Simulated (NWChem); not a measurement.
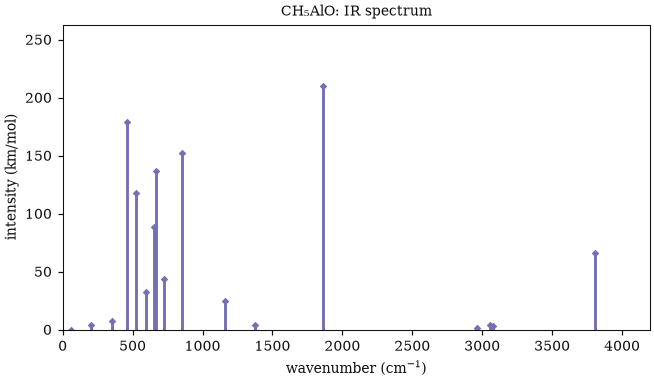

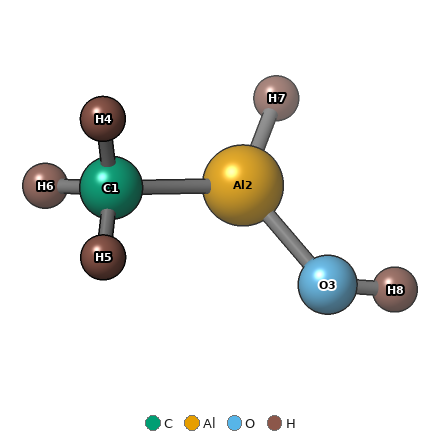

Infrared spectrum of CH₅AlO, SMILES [CH3][AlH][OH], singlet. Unscaled harmonic wavenumbers and double-harmonic intensities, PBE/def2-SVP (dispersion D3(BJ)) with NWChem 7.3.0, at a geometry relaxed at this level, isolated molecule. Modes within 2 cm⁻¹ of each other count as one line, with their intensities summed.

Which lines are the most intense?

Answer. 1859.3 cm⁻¹ (210.2 km/mol), 459.4 cm⁻¹ (179.0 km/mol) and 852.3 cm⁻¹ (152.5 km/mol).

Which is the highest mode?

Answer. 3807.2 cm⁻¹ (66.1 km/mol).

List the modes.

Answer.
```tsv
cm⁻¹	km/mol
58.1	0.0
199.4	3.6
355.0	7.5
459.4	179.0
522.0	117.6
595.6	32.8
655.8	88.7
667.2	136.8
722.3	43.9
852.3	152.5
1163.9	24.9
1376.2 (×2)	3.7
1859.3	210.2
2965.9	1.7
3053.1	4.0
3079.3	3.4
3807.2	66.1
```

Known limits of this run: double-zeta basis.

The NWChem run behind this (8 atoms in its input) took 2.3 min (wall time) on one thread of AMD EPYC 7B13 (Zen 3). Launch command: `nwchem mymol.nw > mymol.out`. The host was shared, so the time is rough.
